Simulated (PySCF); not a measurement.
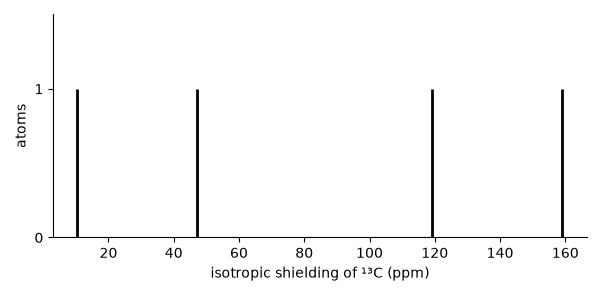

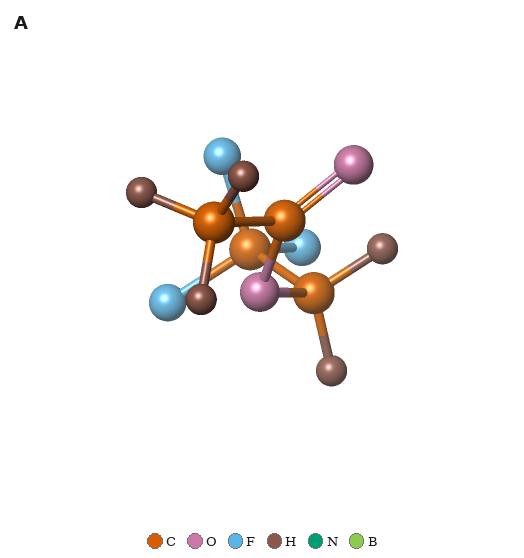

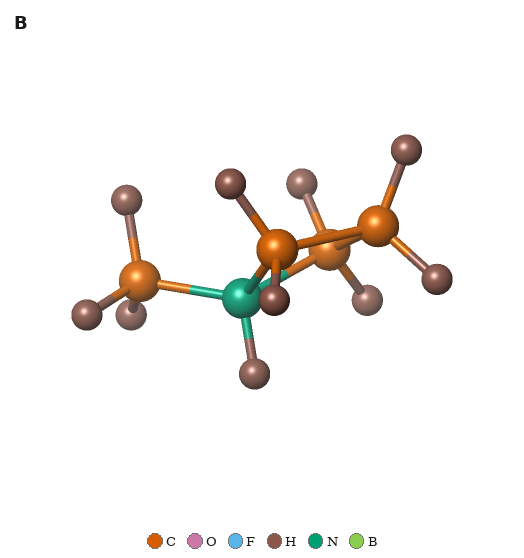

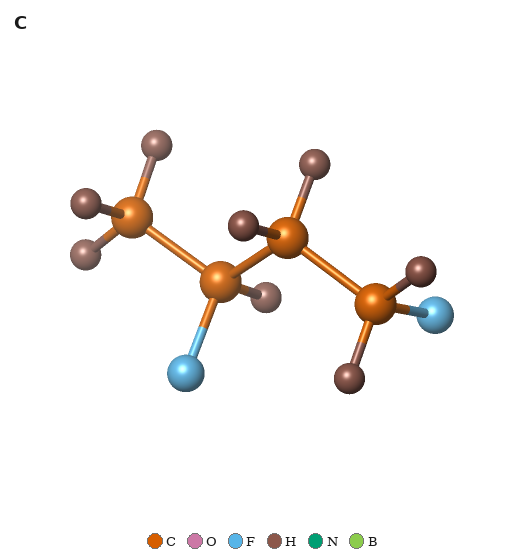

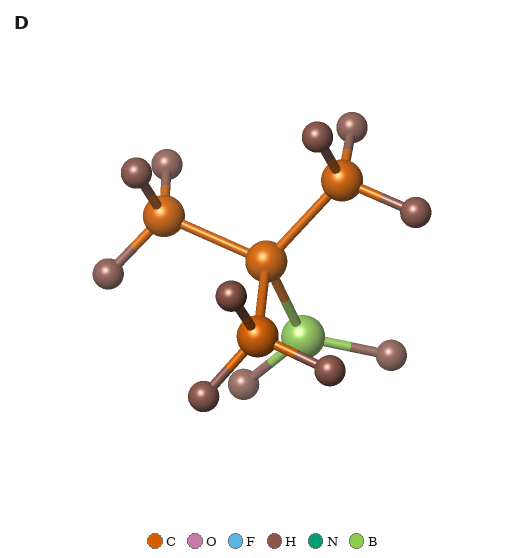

The sticks are computed shieldings of one of the molecules, for one fixed geometry (PBE0-D3(BJ)/def2-SVP) with near-equal lines merged to their mean. Low shielding means a high chemical shift. Method: GIAO PBE/pcSseg-1 NMR shielding, non-relativistic, gas phase (PySCF 2.14.0).

Match the spectrum to a structure.

A, `CC(=O)OCC(F)(F)F`. Its 4 C atoms give lines at 10.5, 47.0, 119.0, 159.1 ppm.

Timing: 4 timed runs behind this (PBE/pcSseg-1 NMR shielding; inputs of 14 to 16 atoms) took 17 to 27 s of wall time each, on one thread (processor not recorded).
